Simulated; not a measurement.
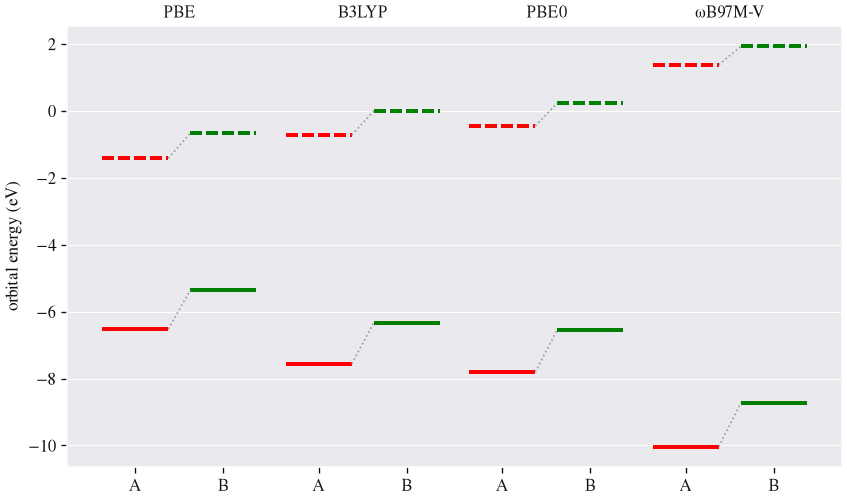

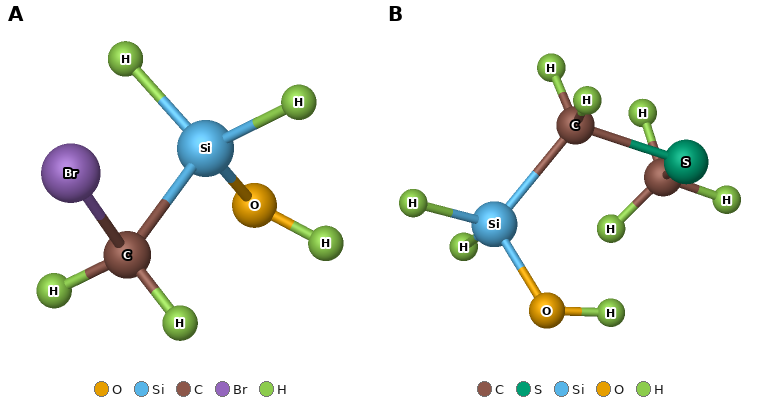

One change: A, CH₅BrOSi (SMILES O[SiH2]CBr), becomes B, C₂H₈OSSi (SMILES CSC[SiH2]O). Br on C is replaced by CH₃S (bound through S). HOMO (solid) and LUMO (dashed) computed in def2-TZVPP at PBE0-D4/def2-TZVP geometries, both minima by their frequencies, gas phase. Empty levels above zero depend strongly on the basis.

### What does the change do to HOMO and LUMO?

PBE: the HOMO rises by 1.17 eV, the LUMO rises by 0.75 eV, and the separation goes from 5.10 to 4.69 eV. B3LYP: the HOMO rises by 1.24 eV, the LUMO rises by 0.72 eV, and the separation goes from 6.84 to 6.32 eV. PBE0: the HOMO rises by 1.27 eV, the LUMO rises by 0.68 eV, and the separation goes from 7.36 to 6.77 eV. ωB97M-V: the HOMO rises by 1.31 eV, the LUMO rises by 0.55 eV, and the separation goes from 11.41 to 10.65 eV.

### Do the functionals agree on the effect?

They agree on the direction for both levels; the HOMO shift lies between 1.17 and 1.31 eV and the LUMO shift between 0.55 and 0.75 eV, while the separations themselves differ by up to 6.3 eV between functionals.

Known limits of this run: one conformer of each flexible molecule.
